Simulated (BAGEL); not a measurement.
# C4H8S (tetrahydrothiophene): B3LYP/6-31G(d) (density fitting with cc-pvqz-jkfit, spherical functions)

What is the energy change on altering one bond length of C4H8S (tetrahydrothiophene) at B3LYP/6-31G* (density fitting with cc-pvqz-jkfit, spherical functions)? 

Program for the calculation: BAGEL 1.2.2.

## (1) The structure to begin with

C4H8S: 13 atoms, total charge 0, spin state singlet. SMILES: `C1CCSC1`. The shape is that of a PBE0-D4/def2-TZVP optimisation. This is one conformer, not always the lowest.

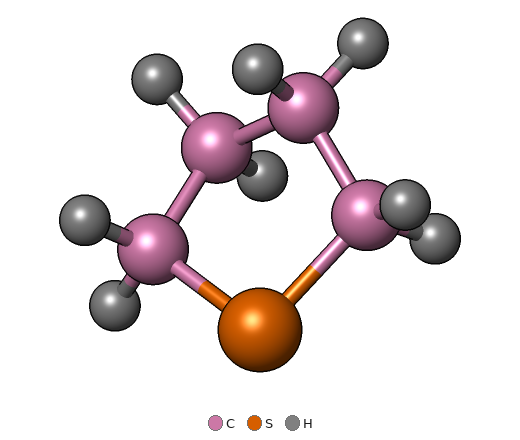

Viewed from a chosen angle; carbon pink, sulfur orange, hydrogen grey.

## (2) The energy at B3LYP/6-31G(d) (density fitting with cc-pvqz-jkfit, spherical functions)

Contents of dft.json:

```json
{ "bagel": [

{
  "title": "molecule",
  "basis": "6-31gs.json",
  "df_basis": "cc-pvqz-jkfit",
  "angstrom": "true",
  "geometry": [
    { "atom": "C", "xyz": [   -0.382510,    0.819340,    0.512500 ] },
    { "atom": "C", "xyz": [    0.117980,   -0.573980,    0.858310 ] },
    { "atom": "C", "xyz": [    1.070320,   -0.974870,   -0.256820 ] },
    { "atom": "S", "xyz": [    0.347160,   -0.320760,   -1.796440 ] },
    { "atom": "C", "xyz": [   -0.840130,    0.761430,   -0.936050 ] },
    { "atom": "H", "xyz": [   -1.192440,    1.144460,    1.171070 ] },
    { "atom": "H", "xyz": [    0.436210,    1.538790,    0.611380 ] },
    { "atom": "H", "xyz": [   -0.725900,   -1.270090,    0.889670 ] },
    { "atom": "H", "xyz": [    0.612810,   -0.607020,    1.832710 ] },
    { "atom": "H", "xyz": [    2.059810,   -0.536820,   -0.108390 ] },
    { "atom": "H", "xyz": [    1.181200,   -2.055990,   -0.345530 ] },
    { "atom": "H", "xyz": [   -0.842330,    1.741010,   -1.415000 ] },
    { "atom": "H", "xyz": [   -1.842190,    0.334490,   -1.017400 ] }
  ]
},
{
  "title": "ks",
  "xc_func": "b3lyp"
},
{
  "title": "print",
  "file": "orbitals.molden",
  "orbitals": "true"
}

]}
```

The basis set 6-31G* is read from a file made from the Basis Set Exchange's data (not shown).

Command:

```console
$ BAGEL_NUM_THREADS=1 BAGEL dft.json > dft.out
```

The log of the run:

```text
* using 1 threads per process

  ===============================================================
  ===============================================================

  *** Geometry ***

  { "atom" : "C", "xyz" : [     -0.722839,      1.548328,      0.968485 ] },
  { "atom" : "C", "xyz" : [      0.222950,     -1.084665,      1.621971 ] },
  { "atom" : "C", "xyz" : [      2.022612,     -1.842237,     -0.485319 ] },
  { "atom" : "S", "xyz" : [      0.656037,     -0.606149,     -3.394780 ] },
  { "atom" : "C", "xyz" : [     -1.587616,      1.438894,     -1.768878 ] },
  { "atom" : "H", "xyz" : [     -2.253385,      2.162716,      2.213002 ] },
  { "atom" : "H", "xyz" : [      0.824317,      2.907892,      1.155341 ] },
  { "atom" : "H", "xyz" : [     -1.371752,     -2.400122,      1.681233 ] },
  { "atom" : "H", "xyz" : [      1.158043,     -1.147102,      3.463320 ] },
  { "atom" : "H", "xyz" : [      3.892477,     -1.014443,     -0.204827 ] },
  { "atom" : "H", "xyz" : [      2.232144,     -3.885258,     -0.652957 ] },
  { "atom" : "H", "xyz" : [     -1.591773,      3.290032,     -2.673962 ] },
  { "atom" : "H", "xyz" : [     -3.481235,      0.632094,     -1.922607 ] },

  Number of auxiliary basis functions:      980

  Since a DF basis is specified, we compute 2- and 3-index integrals:
    o Being stored without compression. Storage requirement is 0.064 GB

  Number of basis functions:       90
  Number of electrons      :       48

    * METHOD: MOLECULE                             1.68

  *** Kohn-Sham DFT ***

    * Removing 28695 points whose weight is below 1.00e-10
    * Grid points: 165083

  === Nuclear Repulsion ===
   236.5031905783

       - DIIS with orbital gradients will be used.

  === KS iteration (b3lyp / 6-31gs.json) ===
      0       -495.60789734          0.16634754           0.97
      1       -401.76221961          0.21981818           0.88
      2       -473.65672880          0.15140182           0.91
      3       -534.59913680          0.13493926           0.89
      4       -549.97527574          0.06093502           0.90
      5       -555.01672764          0.02662498           0.89
      6       -555.36603741          0.00874685           0.89
      7       -555.41310201          0.00521511           0.89
      8       -555.42813418          0.00154015           0.90
      9       -555.42979388          0.00038499           0.91
     10       -555.42989958          0.00011905           0.90
     11       -555.42990700          0.00005116           0.88
     12       -555.42990841          0.00001664           0.91
     13       -555.42990860          0.00000248           0.92
     14       -555.42990860          0.00000180           0.89
     15       -555.42990860          0.00000031           0.90
     16       -555.42990861          0.00000009           0.90
     17       -555.42990861          0.00000004           0.88
     18       -555.42990861          0.00000002           0.88
     19       -555.42990861          0.00000000           0.87
    * SCF iteration converged.

    * Permanent dipole moment:
           (    0.159834,    -0.147514,    -0.826672) a.u.

    * METHOD: KS                                  19.59

    * METHOD: PRINT                                0.02

  ===============================================================
```

It took 22 s on 1 thread of Intel Xeon Platinum 8259CL at 2.50GHz (Skylake/Cascade Lake), shared host; peak memory 0.71 GiB.

## (3) The distorted shape, same level

Contents of dft.json:

```json
{ "bagel" : [

{
  "title" : "molecule",
  "basis" : "6-31gs.json",
  "df_basis" : "cc-pvqz-jkfit",
  "angstrom" : "true",
  "geometry" : [
    { "atom" : "C", "xyz" : [   -1.569853,    0.293700,    0.334391 ] },
    { "atom" : "C", "xyz" : [   -1.069363,   -1.099620,    0.680201 ] },
    { "atom" : "C", "xyz" : [   -0.117023,   -1.500510,   -0.434929 ] },
    { "atom" : "S", "xyz" : [   -0.840183,   -0.846400,   -1.974549 ] },
    { "atom" : "C", "xyz" : [   -2.027473,    0.235790,   -1.114159 ] },
    { "atom" : "H", "xyz" : [   -2.379783,    0.618820,    0.992961 ] },
    { "atom" : "H", "xyz" : [   -0.751133,    1.013150,    0.433271 ] },
    { "atom" : "H", "xyz" : [   -1.913243,   -1.795730,    0.711561 ] },
    { "atom" : "H", "xyz" : [   -0.574533,   -1.132660,    1.654601 ] },
    { "atom" : "H", "xyz" : [    2.059810,   -0.536820,   -0.108390 ] },
    { "atom" : "H", "xyz" : [   -0.006143,   -2.581630,   -0.523639 ] },
    { "atom" : "H", "xyz" : [   -2.029673,    1.215370,   -1.593109 ] },
    { "atom" : "H", "xyz" : [   -3.029533,   -0.191150,   -1.195509 ] }
  ]
},
{
  "title" : "ks",
  "xc_func" : "b3lyp"
},
{
  "title" : "print",
  "file" : "orbitals.molden",
  "orbitals" : "true"
}

]}
```

The basis set 6-31G* is read from a file made from the Basis Set Exchange's data (not shown).

Command:

```console
$ BAGEL_NUM_THREADS=1 BAGEL dft.json > dft.out
```

The log of the run:

```text
* using 1 threads per process

  ===============================================================
  ===============================================================

  *** Geometry ***

  { "atom" : "C", "xyz" : [     -2.966592,      0.555013,      0.631907 ] },
  { "atom" : "C", "xyz" : [     -2.020803,     -2.077981,      1.285394 ] },
  { "atom" : "C", "xyz" : [     -0.221141,     -2.835553,     -0.821897 ] },
  { "atom" : "S", "xyz" : [     -1.587716,     -1.599464,     -3.731357 ] },
  { "atom" : "C", "xyz" : [     -3.831369,      0.445579,     -2.105455 ] },
  { "atom" : "H", "xyz" : [     -4.497138,      1.169400,      1.876424 ] },
  { "atom" : "H", "xyz" : [     -1.419436,      1.914576,      0.818764 ] },
  { "atom" : "H", "xyz" : [     -3.615505,     -3.393438,      1.344655 ] },
  { "atom" : "H", "xyz" : [     -1.085710,     -2.140417,      3.126743 ] },
  { "atom" : "H", "xyz" : [      3.892477,     -1.014443,     -0.204827 ] },
  { "atom" : "H", "xyz" : [     -0.011609,     -4.878574,     -0.989534 ] },
  { "atom" : "H", "xyz" : [     -3.835526,      2.296716,     -3.010540 ] },
  { "atom" : "H", "xyz" : [     -5.724988,     -0.361221,     -2.259185 ] },

  Number of auxiliary basis functions:      980

  Since a DF basis is specified, we compute 2- and 3-index integrals:
    o Being stored without compression. Storage requirement is 0.064 GB

  Number of basis functions:       90
  Number of electrons      :       48

    * METHOD: MOLECULE                             1.69

  *** Kohn-Sham DFT ***

    * Removing 27543 points whose weight is below 1.00e-10
    * Grid points: 166235

  === Nuclear Repulsion ===
   232.5466606795

       - DIIS with orbital gradients will be used.

  === KS iteration (b3lyp / 6-31gs.json) ===
      0       -495.02455857          0.15799543           1.11
      1       -405.23807013          0.21842744           0.91
      2       -470.48879304          0.14249528           0.91
      3       -526.38483089          0.16032917           0.90
      4       -543.28681990          0.09471555           0.91
      5       -539.50820196          0.11829660           0.89
      6       -547.47133733          0.08803052           0.91
      7       -549.89388245          0.07125693           0.91
      8       -496.17141554          0.21380277           0.91
      9       -552.05016762          0.05818693           0.90
[... 14 lines of this table left out ...]
     24       -555.27138289          0.00000008           0.90
     25       -555.27138289          0.00000006           0.91
     26       -555.27138289          0.00000002           0.92
     27       -555.27138289          0.00000000           0.91
    * SCF iteration converged.

    * Permanent dipole moment:
           (    1.293710,    -0.034807,    -0.423217) a.u.

    * METHOD: KS                                  27.20

    * METHOD: PRINT                                0.02

  ===============================================================
```

It took 29 s on 1 thread of Intel Xeon Platinum 8259CL at 2.50GHz (Skylake/Cascade Lake), shared host; peak memory 0.71 GiB.

## (4) Summary of results

Level: B3LYP/6-31G* (density fitting with cc-pvqz-jkfit, spherical functions).

| quantity | value |
| --- | --- |
| first shape: total energy | -555.42991 Eh |
| first shape: dipole moment | 2.17 D |
| first shape: HOMO energy | -5.72 eV |
| first shape: LUMO energy | 1.23 eV |
| first shape: HOMO–LUMO gap | 6.95 eV |
| distorted shape: total energy | -555.27138 Eh |
| distorted shape: dipole moment | 3.46 D |
| distorted shape: HOMO energy | -5.53 eV |
| distorted shape: LUMO energy | -2.42 eV |
| distorted shape: HOMO–LUMO gap | 3.11 eV |
| energy change with the C3–H10 bond stretched from 1.092 to 2.403 Å | 4.314 eV |

In words: One bond (distorted shape) is far stretched, which a spin-restricted single reference describes badly; a broken-symmetry solution may lie lower. With the C3–H10 bond stretched from 1.092 to 2.403 Å the energy rises by 4.31 eV (99 kcal/mol). The first shape isn't relaxed at this level, so the change isn't measured from a minimum. A restricted reference can't describe the breaking bond well at this length.
